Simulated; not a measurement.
# PtS2 monolayer (1T): modes against uniaxial strain along a, the zigzag direction, with the width clamped

Wanted: the shifts of the zone-centre modes of PtS2 monolayer (1T) with strain.

Calculated with an electronic-structure code; DFT PBEsol, scalar-relativistic, plane waves, PAW; PAW set soft_1.

### Step 1. Set-up

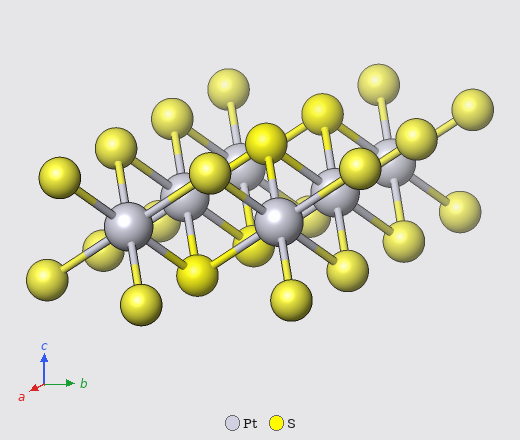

Start, viewed slightly off an axis; platinum light grey, sulfur yellow. 2×1×1 cells are drawn. Some periodic images of atoms are drawn too.

The cell holds 3 atoms: 1 Pt and 2 S. Its edges and angles: a = 3.520 Å, b = 3.520 Å, c = 29.504 Å, α = 90.0°, β = 90.0°, γ = 120.0°. Vacuum lies along c. The height across the vacuum is the one that the program set for its solve, not the one typed.

### Step 2. A rough relaxation first

The start is far from rest, so a relaxation with loose tolerances brings it close first. The program lengthens the typed cell of 20.0 Å along the normal to 29.5 Å, as its cut-off of the electrostatics needs, and moves no atom.

File input.yaml:

```yaml
crystal:
  lattice:
    - [3.52, 0.0, 0.0]
    - [-1.76, 3.04841, 0.0]
    - [0.0, 0.0, 20.0]
  atoms:
    - { symbol: Pt, position: [0.0, 0.0, 0.5] }
    - { symbol: S, position: [0.333333, 0.666667, 0.5713] }
    - { symbol: S, position: [0.666667, 0.333333, 0.4287] }
  periodic: [true, true, false]
kpoints:
  mp_grid: { grid: [6, 6, 1] }
hamiltonian:
  xc: pbesol
  pseudopotentials: { kind: paw, paw: { folder: soft_1 }, xc_functional: pbe }
scf:
  occupations: { method: gaussian, width: 0.1 }
output:
  forces: true
  stress: true
  eigenvalues: true
relax:
  adjacent_minimum: "off"
  f_tol: 0.05
  max_steps: 80
  cell: { stress_2d_tol: 0.02 }
```

Launch:

```console
$ dft run input.yaml --threads 4 --pin off --max-ram 16384MiB --backend cpu --events-out ev --progress --plain --runs-dir out
```

Numbers of over 12 decimals in the logs are rounded to 6 here.

Log:

```text
[...]
F+E_penalty+E_count = -14156.38308816 eV   max|allowed force component| = 2.921e-3 eV/Å   (the final SCF, on the basis selected at the relaxed cell)
  cell:  # Å, volume = 319.5906 Å³
    - [3.536643, 0.0, 0]
    - [-1.768321, 3.062823, 0]
    - [0, 0, 29.504]
  atoms:
    - { symbol: Pt, position: [0, 0, 0.338937] }
    - { symbol: S, position: [0.333333, 0.666667, 0.380133] }
    - { symbol: S, position: [0.666667, 0.333333, 0.297741] }
[key lines of the parts left out:]
SCF converged after 7 iterations
Free energy (F): -14156.383088 eV
Fermi energy:    -5.319802 eV
P = ½ c Tr σ = 0.0158 N/m
```

Run time: 4.8 s. Hardware: 4 threads of Arm Neoverse V2, shared host; peak memory 0.53 GiB.

Relaxation path:

```
step  energy less that of the first step (eV)  largest force component (eV/Å)  volume (Å³)
   1                                   0.0000                          2.2322       316.59
   2                                  -0.4765                          0.0099       315.10
   3                                  -0.4801                          0.0141       318.84
   4                                  -0.4802                          0.0030       319.59
  5*                                  -0.4803                          0.0029       319.59
```

Relaxation steps marked * repeat the geometry before them on a plane-wave basis chosen anew for their cell, so energy and pressure can jump there.

The run keeps the 12 symmetry operations that it works with, so distortions that break them were not tested.

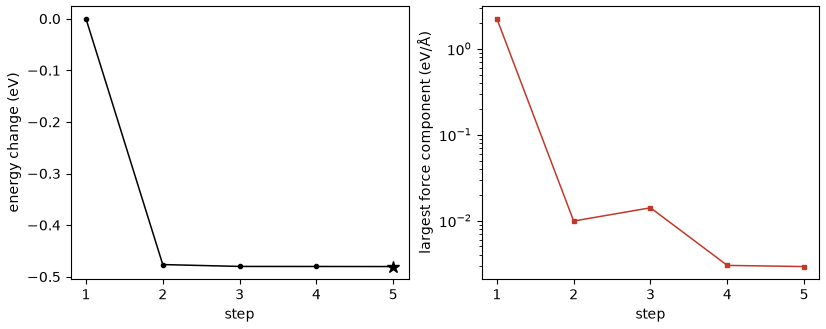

Energy and largest force along the relaxation. Stars mark steps on a basis chosen anew.

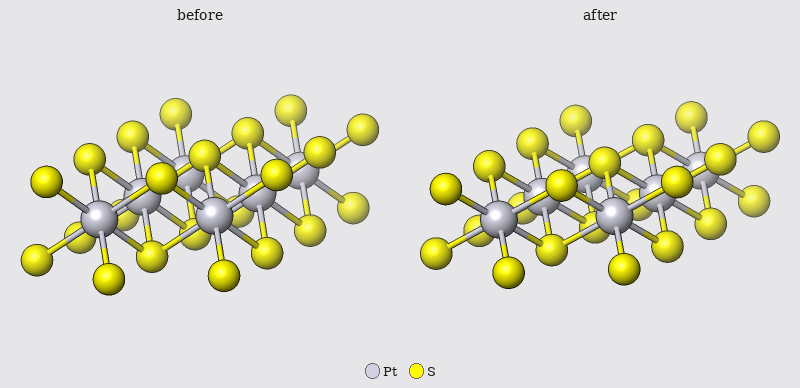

Before and after, at one scale.

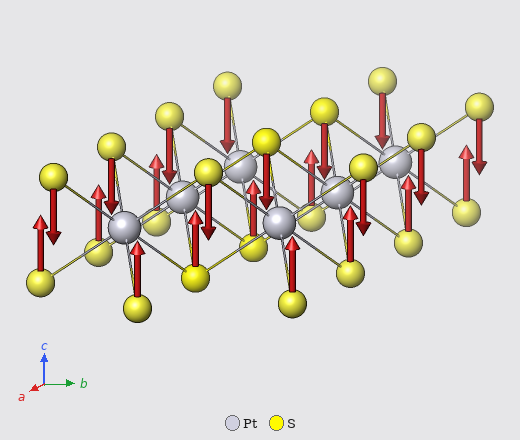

Displacements in the relaxation, exaggerated, measured against the changing cell; the longest in the cell stands for 0.21 Å. 2×1×1 cells are drawn. Some periodic images of atoms are drawn too.

```csv
cell as run,before,after,change
a (Å),3.520,3.537,+0.5 %
b (Å),3.520,3.537,+0.5 %
```

The atoms that moved most (Å, along periodic axes as changes of fractional coordinates times the final cell, across vacuum about the mean position):

| atom | dx | dy | dz | length |
| --- | --- | --- | --- | --- |
| S2 | 0.000 | 0.000 | -0.211 | 0.211 |
| S3 | 0.000 | 0.000 | 0.211 | 0.211 |

The relaxed structure:

```xyz
3
Lattice="3.5366 0.0000 0.0000 -1.7683 3.0628 0.0000 0.0000 0.0000 29.5040" Properties=species:S:1:pos:R:3
Pt    0.0000    0.0000   10.0000
S     0.0000    2.0419   11.2154
S     1.7683    1.0209    8.7846
```

A gap read on the k-mesh alone can miss the band edges.

Numbers from this step:

- gap on the k-mesh: 2.063 eV
- area per atom: 3.611 Å²

The relaxation ends with a largest force component of 0.0029 eV/Å.

### Step 3. Bringing the structure to rest

The cell and atoms are relaxed, since residual forces and stress would shift the frequencies.

File input.yaml:

```yaml
crystal:
  lattice:
    - [3.53664299, 0.0, 0.0]
    - [-1.768321495, 3.0628226735, 0.0]
    - [0.0, 0.0, 29.504]
  atoms:
    - { symbol: Pt, position: [0.0, 0.0, 0.3389370933] }
    - { symbol: S, position: [0.3333333333, 0.6666666667, 0.3801328872] }
    - { symbol: S, position: [0.6666666667, 0.3333333333, 0.2977412993] }
  periodic: [true, true, false]
kpoints:
  mp_grid: { grid: [9, 9, 1] }
hamiltonian:
  xc: pbesol
  pseudopotentials: { kind: paw, paw: { folder: soft_1 }, xc_functional: pbe }
scf:
  occupations: { method: gaussian, width: 0.02 }
output:
  forces: true
  stress: true
  eigenvalues: true
  write_density: true
  write_potential: true
  elf: true
  volumetric_format: npy
relax:
  adjacent_minimum: "off"
  f_tol: 0.005
  max_steps: 80
  cell: { stress_2d_tol: 0.02 }
```

Log:

```text
[...]
Crystal: 3 atoms, lattice volume = 319.591 Å³
Basis set: ecut = 420 eV, 6165 PW (Γ), exchange–correlation on 48×48×400 points (8 copies of the dense FFT grid, shifted against one another)
Bands: 19, of which v1, the nominal top of the filled ones, is band 15 counted from 1 (14 counted from 0)
Symmetry: 12 space group operations
[...]
k-points: 12 of 81
[...]
SCF iter   1: F=—  HF=-14157.733485 eV  |F-HF|=—  |Δ(HF+E_count)|=         —  Δρ=4.21e-2  dr2=6.70e0  ethr=3.10e-3  ⟨swp⟩=16.7  Hψ=2370  notcnv=0
[...]
SCF iter   9: F=-14156.381799 eV  HF=-14156.381799 eV  |F-HF|=1.84e-8  |Δ(HF+E_count)|=   6.74e-9  Δρ=1.91e-6  dr2=2.75e-8  ethr=3.33e-10  ⟨swp⟩=13.1  Hψ=1974  notcnv=0
SCF 1 converged in 9 iterations: F = -14156.381799 eV  dr2 = 2.75e-8
[...]
relax step   1: F+E_penalty+E_count = -14156.38179923 eV  Δ(F+E_penalty+E_count) = +0.000e0 eV  max|allowed force component| = 1.163e-2 eV/Å  Δτ_max = 0.0000 Å  P = +0.010 N/m  Ω = 319.591 Å³  fix = [c, alpha, beta]  reactions: c +0.000 N/m  (9 SCF iters, dr2 threshold 1.00e-7 eV, accepted)
Crystal: 3 atoms, lattice volume = 319.433 Å³
[...]
SCF iter   5: F=-14156.381820 eV  HF=-14156.381820 eV  |F-HF|=2.49e-9  |Δ(HF+E_count)|=   8.78e-9  Δρ=1.12e-6  dr2=3.71e-9  ethr=2.82e-11  ⟨swp⟩=15.2  Hψ=2532  notcnv=0
SCF 2 converged in 5 iterations: F = -14156.381820 eV  dr2 = 3.71e-9
relax step   2: F+E_penalty+E_count = -14156.38182002 eV  Δ(F+E_penalty+E_count) = -2.079e-5 eV  max|allowed force component| = 4.074e-3 eV/Å  Δτ_max = 0.0017 Å  P = -0.010 N/m  Ω = 319.433 Å³  energy of the carried Pulay correction = +7.993e-6 eV  fix = [c, alpha, beta]  reactions: c -0.000 N/m  (5 SCF iters, dr2 threshold 8.45e-9 eV, accepted)
[...]
SCF iter   1: F=—  HF=-14156.381850 eV  |F-HF|=—  |Δ(HF+E_count)|=         —  Δρ=1.84e-6  dr2=1.01e-8  ethr=2.15e-7  ⟨swp⟩=6.1  Hψ=3624  notcnv=0
eigensolver tolerance schedule: the retry pair's looser diagonalisation over-reported the residual by 6405.89 of it (diagonalisation noise at 0.80 of the residual, at the tolerance the schedule requests for it); recorded, not acted on — ethr = c·dr2/N_el stays at c = 1.0e-1
SCF iter   2: F=—  HF=-14156.381813 eV  |F-HF|=—  |Δ(HF+E_count)|=   3.72e-5  Δρ=1.42e-6  dr2=8.28e-9  ethr=3.36e-11  ⟨swp⟩=6.5  Hψ=963  notcnv=0
[...]
SCF iter   7: F=-14156.381813 eV  HF=-14156.381813 eV  |F-HF|=4.73e-11  |Δ(HF+E_count)|=  2.18e-11  Δρ=1.56e-8  dr2=1.13e-12  ethr=1.00e-12  ⟨swp⟩=10.3  Hψ=1755  notcnv=0
SCF 3 converged in 7 iterations: F = -14156.381813 eV  dr2 = 1.13e-12
relax step   3: F+E_penalty+E_count = -14156.38181285 eV  Δ(F+E_penalty+E_count) = +7.171e-6 eV  max|allowed force component| = 4.071e-3 eV/Å  Δτ_max = 0.0000 Å  P = -0.010 N/m  Ω = 319.433 Å³  fix = [c, alpha, beta]  reactions: c -0.000 N/m  stress off target by 1.01e-2 N/m on what of the cell is left free  SCF on the basis re-selected at this cell (its energy is not comparable with the rows above)  (7 SCF iters)
basis re-selected at this cell: Δ(F+E_penalty+E_count) = +7.171e-6 eV, ΔP = -0.000 N/m vs the last step (what re-selecting the basis moved, of the pressure what is left beyond the Pulay correction that the steps carried, after the strain that the cell walked since its last selection, with what the two solves' SCF thresholds leave and, on support functions, any second-order correction that the steps lacked; it is no m [...]
SCF converged after 7 iterations
Free energy (F): -14156.381813 eV
[...]
Internal energy: -14156.381813 eV  (E = F + TS)
E sigma→0 (E₀):  -14156.381813 eV
Fermi energy:    -5.479521 eV
[...]
--- Forces (eV/Å), atoms counted from 1 ---
  atom   1  Pt     0.00000000    -0.00000000     0.00000000
  atom   2  S     -0.00000000    -0.00000000    -0.00407057
  atom   3  S     -0.00000000     0.00000000     0.00407057
  max |Σ_I F_I| component: 2.08e-17 eV/Å
--- 2D stress c σ (N/m, compression-positive) ---
       -0.010103      -0.000000      -0.000000
        0.000000      -0.010103      -0.000000
       -0.000000      -0.000000      -0.000000
  P = ½ c Tr σ = -0.0101 N/m
--- Band table (eV; the first three rows and the last of 12) ---
  k-point 0: bands = [... 11 lower, -7.1482, -7.0716, -6.6344, -6.6344, -3.0329, -3.0329, -0.8467, -0.6524]
  k-point 1: bands = [... 11 lower, -7.7694, -6.8309, -6.5709, -6.3904, -3.7644, -3.2415, -0.4930, -0.2695]
  k-point 2: bands = [... 11 lower, -8.3658, -6.6748, -6.6167, -6.4698, -4.5686, -3.4907, 0.0035, 0.3001]
  k-point 11: bands = [... 11 lower, -8.9467, -8.7062, -7.0909, -7.0909, -4.1727, -4.1727, 0.6037, 2.6426]
--- Relaxed structure (2 steps of the walk, 2 accepted, 1 SCFs on fresh bases) ---
[...]
cell:  # Å, volume = 319.4331 Å³
    - [3.535772, 0.0, 0]
    - [-1.767886, 3.062068, 0]
    - [0, 0, 29.504]
  atoms:
    - { symbol: Pt, position: [0, 0, 0.338937] }
    - { symbol: S, position: [0.333333, 0.666667, 0.380190] }
    - { symbol: S, position: [0.666667, 0.333333, 0.297684] }
```

The job ended after 5 s (4 threads; peak memory 0.59 GiB; 18 s of CPU time).

Little changed from the start: no atom moved by 0.005 Å and no cell edge by 0.1 %.

Numbers from this step:

```yaml
gap_on_the_k_mesh: 1.822 eV
area_per_atom: 3.609 Å²
```

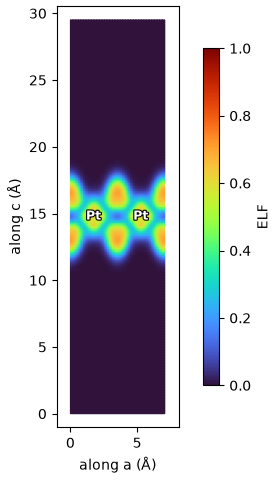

ELF in the ac plane at fractional y = 0.000, with atoms of Pt within 0.2 Å of it. It is the smooth field of the valence electrons, not physical close to the nuclei. The map starts off the cell's origin, so that atoms lie inside it.

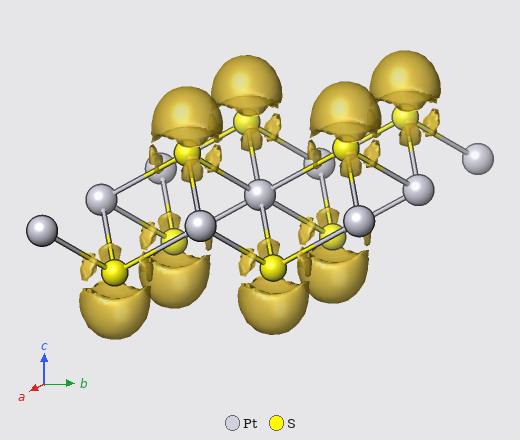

Surface of ELF = 0.85. 2×2×1 cells are drawn.

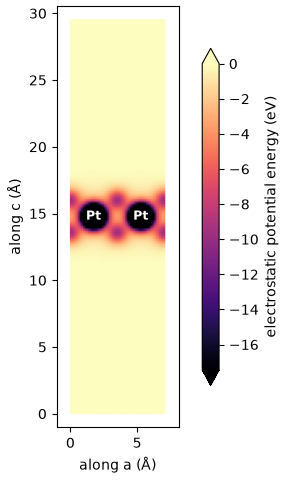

Electrostatic potential energy in the ac plane at fractional y = 0.000, with atoms of Pt within 0.2 Å of it. With pseudopotentials it is smooth inside the atoms' cores, unlike the true potential. The map starts off the cell's origin, so that atoms lie inside it.

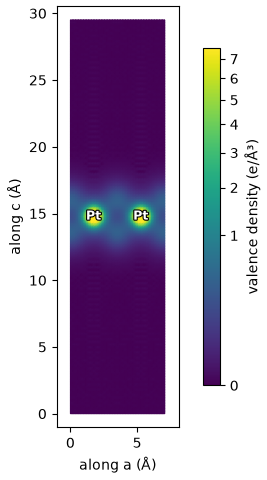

Valence density in the ac plane at fractional y = 0.000, with atoms of Pt within 0.2 Å of it. It is the smooth field of the valence electrons, not physical close to the nuclei. The map starts off the cell's origin, so that atoms lie inside it. The colour scale is stretched toward low values.

### Step 4. Tight relaxation

Phonons need small forces and stress, so the relaxation is finished with tight tolerances on 9×9×1 k points.

input.yaml, the sections that differ from step 3:

```yaml
crystal:
  lattice:
    - [3.5357715393, 0.0, 0.0]
    - [-1.7678857697, 3.062067975, 0.0]
    - [0.0, 0.0, 29.504]
  atoms:
    - { symbol: Pt, position: [0.0, 0.0, 0.3389370933] }
    - { symbol: S, position: [0.3333333333, 0.6666666667, 0.3801902729] }
    - { symbol: S, position: [0.6666666667, 0.3333333333, 0.2976839136] }
  periodic: [true, true, false]
scf:
  occupations: { method: fixed }
output:
  forces: true
  stress: true
  eigenvalues: true
relax:
  adjacent_minimum: "off"
  f_tol: 0.001
  max_steps: 60
  cell: { stress_2d_tol: 0.002 }
# kpoints, hamiltonian: as in step 3
```

Log:

```text
[...]
Crystal: 3 atoms, lattice volume = 319.433 Å³
Basis set: ecut = 420 eV, 6165 PW (Γ), exchange–correlation on 48×48×400 points (8 copies of the dense FFT grid, shifted against one another)
Bands: 19, of which v1, the nominal top of the filled ones, is band 15 counted from 1 (14 counted from 0)
Symmetry: 12 space group operations
[...]
k-points: 12 of 81
[...]
--- Relaxed structure (3 steps of the walk, 3 accepted, 1 SCFs on fresh bases) ---
[...]
cell:  # Å, volume = 319.4470 Å³
    - [3.535849, 2.886810816593452e-11, 0]
    - [-1.767924, 3.062135, 0]
    - [0, 0, 29.504]
  atoms:
    - { symbol: Pt, position: [0, 0, 0.338937] }
    - { symbol: S, position: [0.333333, 0.666667, 0.380178] }
    - { symbol: S, position: [0.666667, 0.333333, 0.297696] }
[key lines of the parts left out:]
SCF converged after 8 iterations
Free energy (F): -14156.381815 eV
Fermi energy:    -6.390493 eV
P = ½ c Tr σ = -0.0002 N/m
```

Wall time 5.8 s (4 threads); peak memory 0.58 GiB; 21 s of CPU time.

Little changed from the start: no atom moved by 0.005 Å and no cell edge by 0.1 %.

The largest force component left is 0.0096 meV/Å, within the tolerances set.

### Step 5. Modes at rest

The force constants come from the linear response of the density to a displacement.

The modes at rest are the reference of the series.

input.yaml, the sections that differ from step 4:

```yaml
crystal:
  lattice:
    - [3.5358486852, 0.0, 0.0]
    - [-1.7679243426, 3.0621347853, 0.0]
    - [0.0, 0.0, 29.504]
  atoms:
    - { symbol: Pt, position: [0.0, 0.0, 0.3389370933] }
    - { symbol: S, position: [0.3333333333, 0.6666666667, 0.3801783493] }
    - { symbol: S, position: [0.6666666667, 0.3333333333, 0.2976958373] }
  periodic: [true, true, false]
output:
  eigenvalues: true
phonons:
  method: dfpt
# kpoints, hamiltonian, scf: as in step 4
# relax: removed
```

Log:

```text
Warning: crystal.symmetry: narrowed to the stabiliser of the run's FFT grids — unitary ops 12 → 6. A phonons.method: dfpt run fills in the rows of the dynamical matrix that it does not solve by its symmetry operations, which is exact only for operations that map its FFT grids onto themselves: filled in by any other, the frequencies could depend on the order in which like atoms are typed, or, by more than the grids' own error, on where the crystal sits among the grids' points. Excluded: 6 operations. The run can therefore solve more perturbations, solve them on more k-points, or both, and cost more. [rest of the remark cut]
[...]
Crystal: 3 atoms, lattice volume = 319.447 Å³
Basis set: ecut = 420 eV, 6165 PW (Γ), exchange–correlation on 48×48×400 points (8 copies of the dense FFT grid, shifted against one another)
Bands: 19, of which v1, the nominal top of the filled ones, is band 15 counted from 1 (14 counted from 0)
Symmetry: 12 space group operations
k-points: 25 of 81 (irreducible under 2 space group operations, time reversal used)
[...]
SCF iter   1: F=—  HF=-14157.731821 eV  |F-HF|=—  |Δ(HF+E_count)|=         —  Δρ=4.20e-2  dr2=6.65e0  ethr=3.10e-3  ⟨swp⟩=7.9  Hψ=3130  notcnv=0  defer=49
[...]
SCF iter  11: F=-14156.381815 eV  HF=-14156.381815 eV  |F-HF|=9.09e-12  |Δ(HF+E_count)|=  1.86e-10  Δρ=7.75e-8  dr2=2.15e-11  ethr=1.00e-12  ⟨swp⟩=25.1  Hψ=6634  notcnv=0
SCF 1 converged in 11 iterations: F = -14156.381815 eV  dr2 = 2.15e-11
[...]
DFPT response loops at Γ: preconditioner auto → none (the input reference at scf.mixing.eps_inf says where Resta's filter doesn't serve); β = 0.50; Broyden in place of MSR1
SCF converged after 11 iterations
Free energy (F): -14156.381815 eV
[...]
Internal energy: -14156.381815 eV  (E = F + TS)
E sigma→0 (E₀):  -14156.381815 eV
Fermi energy:    -6.390496 eV
[...]
--- Band table (eV; the first three rows and the last of 25) ---
  k-point 0: bands = [... 11 lower, -7.1474, -7.0714, -6.6351, -6.6351, -3.0321, -3.0321, -0.8464, -0.6530]
  k-point 1: bands = [... 11 lower, -7.7693, -6.8305, -6.5716, -6.3905, -3.7639, -3.2408, -0.4928, -0.2699]
  k-point 2: bands = [... 11 lower, -8.3660, -6.6756, -6.6162, -6.4697, -4.5684, -3.4901, 0.0030, 0.3002]
  k-point 24: bands = [... 11 lower, -8.4876, -7.9477, -7.5159, -6.4595, -4.4395, -3.7563, 0.4788, 1.0793]
--- Phonons (Γ-DFPT): 6 representative perturbations + reference, on 25 of 81 k-points (Σ response iterations 29) ---
  ASR residual: 2.784e-4 → 0.000e0 eV/Å²; symmetrization residual: 1.037e-5 eV/Å²
  The last average, over the group as it would stand without the narrowing to the FFT grids, took up to 7.021e-7 eV/Å² of the zone centre's force constants
  ASR residual per site (eV/Å²): 2.78e-4 5.43e-5 5.71e-5
  Γ frequencies (cm⁻¹): 0.00 0.00 0.00 300.02 300.02 320.25 320.25 325.78 335.21
  non-analytic LO–TO correction: not included (Born effective charges unavailable; polar crystals: no LO–TO splitting at Γ)
```

The job ended after 28 s (4 threads; peak memory 0.94 GiB).

Numbers from this step:

* sum-rule residual before enforcement: 2.78e-4 eV/Å²
* point group: -3m
* highest optical mode at the zone centre (no LO-TO term): 335.2 cm⁻¹
* lowest optical zone-centre mode: 300.0 cm⁻¹

Without the LO-TO term. Patterns of degenerate modes are one choice out of their space. The modes at Γ (shares of kinetic energy by element, %):

| mode | frequency (cm⁻¹) | symmetry | Pt % | S % |
| --- | --- | --- | --- | --- |
| 1 | 0.0 | acoustic | 75 | 25 |
| 2 | 0.0 | acoustic | 75 | 25 |
| 3 | 0.0 | acoustic | 75 | 25 |
| 4 | 300.0 | Eg | 0 | 100 |
| 5 | 300.0 | Eg | 0 | 100 |
| 6 | 320.2 | Eu | 25 | 75 |
| 7 | 320.2 | Eu | 25 | 75 |
| 8 | 325.8 | A2u | 25 | 75 |
| 9 | 335.2 | A1g | 0 | 100 |

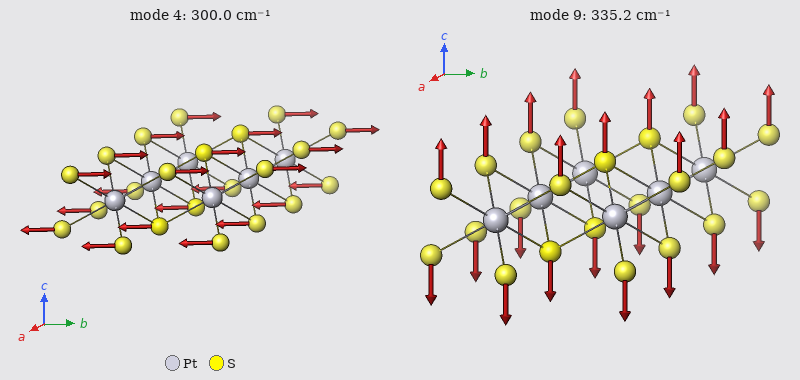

Displacement patterns of modes 4 and 9 at Γ; arrows are exaggerated. 2×1×1 cells are drawn. Some periodic images of atoms are drawn too.

Before it was imposed, the acoustic sum rule was missed by 2.8e-4 eV/Å². Small misses are needed for a sound result but don't prove that mesh and cutoff are converged. The lowest optical mode is real, 300 cm⁻¹.

(Continued in part 2 of 2.)

[Logs are printed without paths, hosts, clocks, repeated set-up lines and the standing remarks that a program may print on its own settings, such as how far it seeks lower states.]

[Hosts, paths, dates, database ids (printed as entryN), source tags and the programs' standing remarks are cut or masked in the printed files.]
